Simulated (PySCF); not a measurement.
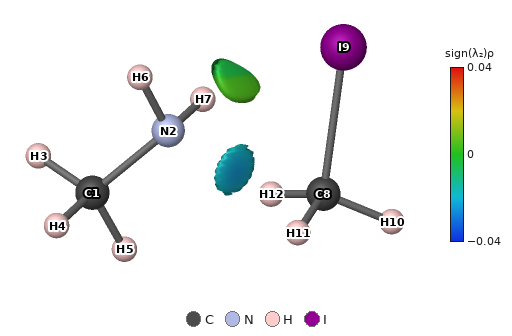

C2H8IN, SMILES `CN.CI`. Non-covalent interaction surfaces between the fragments (reduced density gradient s = 0.5, coloured by sign(λ₂)ρ in a.u.; trimmed to the region between the fragments where ρ is under 0.06 a.u.). Fragment A: H5CN (atoms 1–7); fragment B: H3CI.

Level of theory: TPSS/def2-TZVP (PySCF), at a geometry from GFN2-xTB. Core potentials replace the inner electrons of I; spin–orbit coupling isn't included. GFN2-xTB bond lengths at metals and heavier atoms can be off by up to 0.1 Å and shapes distorted, which carries into these values.

Input

```python
import numpy as np
from pyscf import gto, scf, dft
from pyscf.scf import atom_ks, atom_hf
from scipy.linalg import block_diag
from pyscf.dispersion import dftd3

def solve(mol, dm0=None, hcore=None):
    mf = (dft.UKS if mol.spin else dft.RKS)(mol, xc='tpss')
    mf.grids.level = 3
    mf = mf.density_fit(auxbasis='def2-universal-jkfit')
    mf.conv_tol, mf.max_cycle = 1e-8, 80
    if hcore is not None:
        mf.get_hcore = lambda *args: hcore
    mf.kernel(dm0)
    if not mf.converged:
        mf = mf.newton().run(mf.mo_coeff, mf.mo_occ, max_cycle=30)
    assert mf.converged, 'SCF not converged'
    return mf

mol = gto.M(atom='''
C     -3.99995    -0.04962    -0.18459
N     -2.65724    -0.41907     0.23552
H     -4.70828    -0.88784    -0.21385
H     -3.94476     0.38869    -1.18080
H     -4.38569     0.70306     0.50274
H     -2.27835    -1.12324    -0.39096
H     -2.68249    -0.82928     1.16419
C     -0.13479     1.51477     0.06125
I      1.17772    -0.17787    -0.01905
H      0.14299     2.11260     0.91973
H     -0.00760     2.07828    -0.85411
H     -1.14559     1.12758     0.15408
''', basis='def2-tzvp', ecp={'I': 'def2-tzvp'}, charge=0, spin=0, verbose=4)
mol_a = gto.M(atom='''
C     -3.99995    -0.04962    -0.18459
N     -2.65724    -0.41907     0.23552
H     -4.70828    -0.88784    -0.21385
H     -3.94476     0.38869    -1.18080
H     -4.38569     0.70306     0.50274
H     -2.27835    -1.12324    -0.39096
H     -2.68249    -0.82928     1.16419
ghost-C     -0.13479     1.51477     0.06125
ghost-I      1.17772    -0.17787    -0.01905
ghost-H      0.14299     2.11260     0.91973
ghost-H     -0.00760     2.07828    -0.85411
ghost-H     -1.14559     1.12758     0.15408
''', basis='def2-tzvp', charge=0, spin=0, verbose=4)
mol_b = gto.M(atom='''
ghost-C     -3.99995    -0.04962    -0.18459
ghost-N     -2.65724    -0.41907     0.23552
ghost-H     -4.70828    -0.88784    -0.21385
ghost-H     -3.94476     0.38869    -1.18080
ghost-H     -4.38569     0.70306     0.50274
ghost-H     -2.27835    -1.12324    -0.39096
ghost-H     -2.68249    -0.82928     1.16419
C     -0.13479     1.51477     0.06125
I      1.17772    -0.17787    -0.01905
H      0.14299     2.11260     0.91973
H     -0.00760     2.07828    -0.85411
H     -1.14559     1.12758     0.15408
''', basis='def2-tzvp', ecp={'I': 'def2-tzvp'}, charge=0, spin=0, verbose=4)
ab, a, b = solve(mol), solve(mol_a), solve(mol_b)
e_int = ab.e_tot - a.e_tot - b.e_tot
print('counterpoise-corrected interaction energy / kcal/mol', e_int * 627.5095)
def disp(atoms, charge):
    m = gto.M(atom=atoms, charge=charge, basis='sto-3g', spin=None, unit='Bohr', verbose=0)
    return dftd3.DFTD3Dispersion(m, xc='tpss', version='d3bj').get_dispersion()['energy']
e_disp = disp(mol._atom, mol.charge) - disp(mol._atom[:7], mol_a.charge) - disp(mol._atom[7:], mol_b.charge)
print('D3(BJ) part / kcal/mol', e_disp * 627.5095)
# spherically averaged free atoms, for the promolecule
atom_ks.AtomSphAverageRKS.init_guess_by_vsap = lambda self, mol=None: self.init_guess_by_minao(mol)  # core potentials
atm = atom_ks.get_atm_nrks(mol, xc='tpss')
pro = block_diag(*[(atm[a[0]][2] * atm[a[0]][3]) @ atm[a[0]][2].T for a in mol._atom])
np.savez('result.npz', e_int=e_int, e_disp=e_disp, dm_a=a.make_rdm1(), dm_b=b.make_rdm1(), c=ab.mo_coeff, occ=ab.mo_occ, eps=ab.mo_energy, pro=pro, d=[f.dip_moment(verbose=0) for f in (ab, a, b)])
```

Command:

```sh
OMP_NUM_THREADS=1 python input.py
```

The run took 3.7 min on 1 thread of Arm Neoverse V2, with other jobs on the host, peak memory 0.76 GiB.

Partitions, critical points and surface values were worked out afterwards from this run's density.

Which interactions hold the two fragments together?

Answer. Bond critical points between the fragments: N2···H12, weak C–H hydrogen bond, 2.16 Å, ρ = 0.022 a.u. It appears blue-green. The pose is a local one from a semi-empirical search, not shown to be the most stable.

How strongly are they bound?

Answer. The counterpoise-corrected interaction energy of the frozen fragments is −1.3 kcal/mol without dispersion correction and −3.1 kcal/mol with D3(BJ). The pair geometry is semi-empirical, not a minimum at this level.
